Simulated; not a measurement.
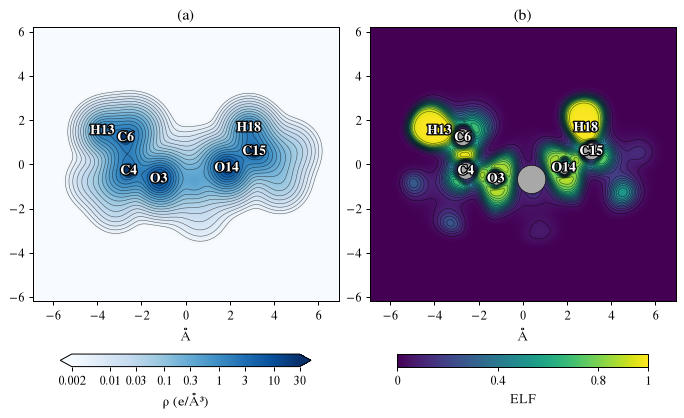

Figure 1: C9H21O3STa. (a) electron density; (b) ELF on the plane of atoms O3, C4 and C6. Grey discs cover the atomic cores in the ELF map.

Geometry: PBE-D4/def2-SVP; core potentials replace the inner electrons of Ta.

Level of theory: RKS PBE0-D4/def2-TZVP.

The calculation's input:

```
crystal:
  periodic: [false, false, false]
  atoms:
    - {symbol: Ta, position_ang: [0.235779, 0.132007, 0.152461]}
    - {symbol: S, position_ang: [-0.648872, -1.336130, 1.536691]}
    - {symbol: O, position_ang: [2.134651, 0.022113, 0.225026]}
    - {symbol: C, position_ang: [3.240288, -0.801942, 0.611238]}
    - {symbol: C, position_ang: [3.122063, -2.170841, -0.058311]}
    - {symbol: C, position_ang: [3.315685, -0.886356, 2.133869]}
    - {symbol: H, position_ang: [4.148759, -0.283925, 0.226040]}
    - {symbol: H, position_ang: [2.211994, -2.694435, 0.303760]}
    - {symbol: H, position_ang: [4.003413, -2.801800, 0.174505]}
    - {symbol: H, position_ang: [3.052925, -2.063886, -1.159981]}
    - {symbol: H, position_ang: [3.398880, 0.126174, 2.577426]}
    - {symbol: H, position_ang: [2.402013, -1.371947, 2.535551]}
    - {symbol: H, position_ang: [4.197848, -1.478838, 2.450007]}
    - {symbol: O, position_ang: [-0.331692, 1.875474, 0.660362]}
    - {symbol: C, position_ang: [-1.311913, 2.622780, 1.385657]}
    - {symbol: C, position_ang: [-2.709410, 2.268742, 0.881473]}
    - {symbol: C, position_ang: [-0.981122, 4.106150, 1.253885]}
    - {symbol: H, position_ang: [-1.228924, 2.320872, 2.455891]}
    - {symbol: H, position_ang: [-2.815045, 2.539335, -0.189880]}
    - {symbol: H, position_ang: [-3.485373, 2.813230, 1.456507]}
    - {symbol: H, position_ang: [-2.895612, 1.181196, 0.992647]}
    - {symbol: H, position_ang: [0.047330, 4.309899, 1.610936]}
    - {symbol: H, position_ang: [-1.050969, 4.425043, 0.193715]}
    - {symbol: H, position_ang: [-1.686575, 4.718229, 1.851117]}
    - {symbol: O, position_ang: [-0.367662, -0.270068, -1.604832]}
    - {symbol: C, position_ang: [-1.174436, -1.139665, -2.406484]}
    - {symbol: C, position_ang: [-2.634484, -1.033630, -1.972509]}
    - {symbol: C, position_ang: [-0.629056, -2.563724, -2.328231]}
    - {symbol: H, position_ang: [-1.073858, -0.765091, -3.450917]}
    - {symbol: H, position_ang: [-2.747434, -1.385496, -0.926046]}
    - {symbol: H, position_ang: [-3.284271, -1.652332, -2.623652]}
    - {symbol: H, position_ang: [-2.984218, 0.016558, -2.029995]}
    - {symbol: H, position_ang: [0.434369, -2.592807, -2.639246]}
    - {symbol: H, position_ang: [-0.701696, -2.942934, -1.287787]}
    - {symbol: H, position_ang: [-1.203396, -3.241943, -2.990903]}
basis:
  gaussian: {orbitals: def2-TZVP, fitting: {mean_field: def2-universal-jkfit}, initial_orbitals: start.molden}
hamiltonian: {xc: pbe0, dispersion: d4}
scf: {omitted_lower_state_checks: [starts]}
output: {orbitals: {seedname: orbitals}}
```

Command:

```sh
dft run in.yaml --threads 2 --pin off --events-out ev --progress --plain --max-ram 22528MiB --backend cuda --devices 0, --max-vram 18GiB
```

Describe what can be read from this map.

- Atoms in the plane: O, C and H.
- C–O (1.43 Å): ρ at the midpoint is about 1.9 e/Å³, with its minimum of 1.6 e/Å³ about 0.5 Å from C; the ELF peaks at about 0.85 between the atoms (a shared but strongly polarised pair).
- C–C (1.53 Å): ρ is about 1.7 e/Å³ halfway; the ELF peaks at about 0.95 between the atoms; localised, covalent bonding.
- C–H (1.11 Å): ρ is about 1.9 e/Å³ halfway; the ELF climbs to about 1 towards the hydrogen, as it does in any bond to H (an ordinary covalent bond to hydrogen).

Run time: the PBE0-D4/def2-TZVP single point behind this (35 atoms in its input) needed 4 s of wall time on one NVIDIA H100 GPU, with 2 threads of AMD EPYC 7R13. The host and GPU were shared with other jobs. The program was a development build.
